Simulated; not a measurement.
```sh
dft run in.yaml --threads 2 --pin off --events-out ev --progress --plain --max-ram 4352MiB
```

```yaml
crystal:
  periodic: [false, false, false]
  atoms:
    - {symbol: O, position_ang: [-0.488295, -1.585657, 0.924583]}
    - {symbol: C, position_ang: [-0.215511, -0.941744, -0.060374]}
    - {symbol: Si, position_ang: [0.539844, 0.793715, 0.027867]}
    - {symbol: H, position_ang: [-0.376003, -1.373284, -1.075021]}
    - {symbol: H, position_ang: [0.211914, 1.640295, -1.149266]}
    - {symbol: H, position_ang: [0.328050, 1.466684, 1.332201]}
basis:
  gaussian: {orbitals: def2-TZVPP}
magnetization: {spin_polarized: true, initial_magnetization: 1}
hamiltonian: {xc: {name: wB97M-V}}
```

What structure does this define?

It has 6 atoms: 1 carbon, 3 hydrogen, 1 oxygen and 1 silicon (CH3OSi). SMILES: `O=C[SiH2]`. It has no ring. Among its groups: Si–H bond. This geometry has C1 symmetry. It is an open-shell species. Coordination, clear cases only: 1 C trigonal planar.

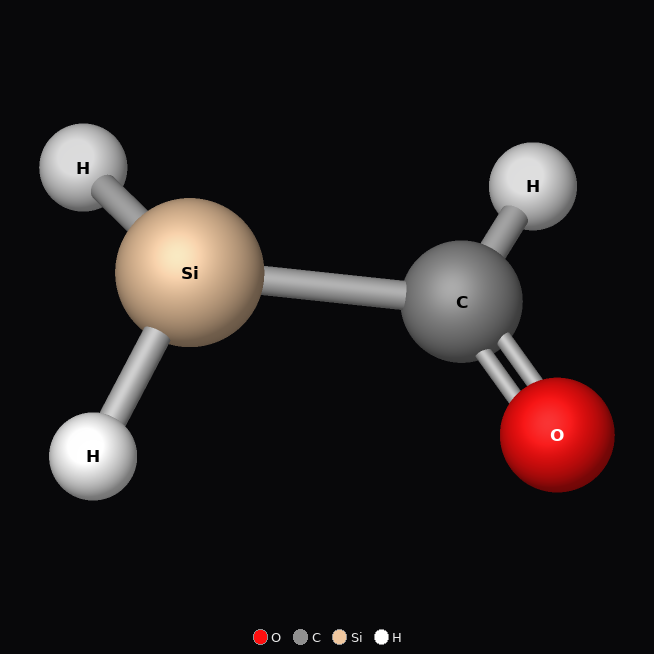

Run time: the wB97M-V/def2-TZVPP run behind this (6 atoms in its input) took 9 s of wall time on 2 threads of Arm Neoverse V1. The host was shared with other jobs. The program was a development build.
